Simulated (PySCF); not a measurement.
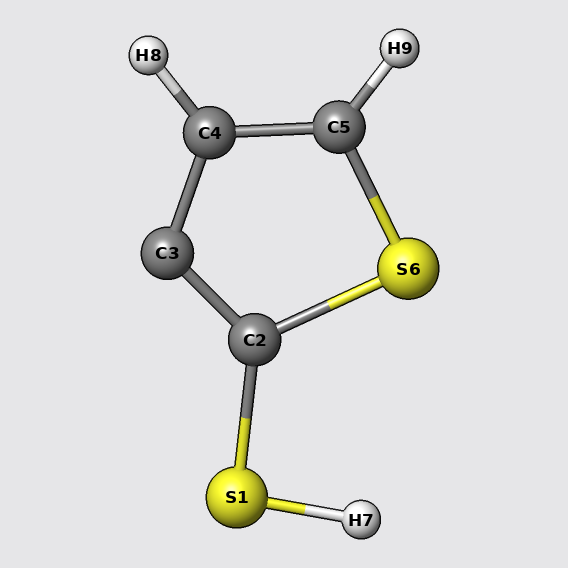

State: neutral, doublet. Computed geometry: GFN2-xTB optimisation. No frequency run is at hand to confirm it as a minimum. Computed with UKS B3LYP, pcH-1 on C H S, non-relativistic (PySCF 2.14.0). Fermi-contact and spin-dipolar terms alone, no spin-orbit part.

Which nucleus has the largest dipolar (anisotropic) hyperfine coupling?

13C at C3: principal values −76.7, −59.3, 136.0 MHz.

List the isotropic and dipolar parts for the nuclei with the largest dipolar parts, one of each equivalent set.

```tsv
atom	isotope	a_iso (MHz)	dipolar part (MHz)
C3	13C	418.8	−76.7, −59.3, 136.0
S6	33S	3.9	−12.3, −12.2, 24.5
C2	13C	38.3	−15.5, −3.3, 18.8
C4	13C	41.0	−9.7, −2.5, 12.3
H8	1H	22.3	−6.2, −5.1, 11.3
H9	1H	8.6	−2.9, −1.7, 4.6
S1	33S	3.8	−3.7, −0.5, 4.2
C5	13C	72.9	−3.7, 0.2, 3.5
```

The PySCF run behind this (9 atoms in its input) took 48 s of wall time on one thread of Arm Neoverse V1, with a peak memory of 0.76 GiB. The host was shared with other jobs.
